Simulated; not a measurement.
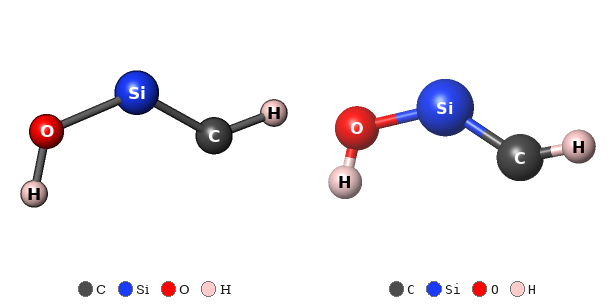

Both panels show the same species.

The computed structure is the end point of a PBE-D4/def2-SVP optimisation. No frequency run is at hand to confirm it as a minimum.

Count the atoms of each element.

CH2OSi, 5 atoms: 1 carbon, 2 hydrogen, 1 oxygen and 1 silicon.

How many bonds of each kind are drawn?

1 C–Si, 1 O–Si, 1 C–H, 1 O–H. Sticks follow a distance rule.

Time and hardware: the run behind this (5 atoms in its input) took 6 s (wall time) on 2 threads of Arm Neoverse V2. The host was shared with other jobs. The program was a development build.
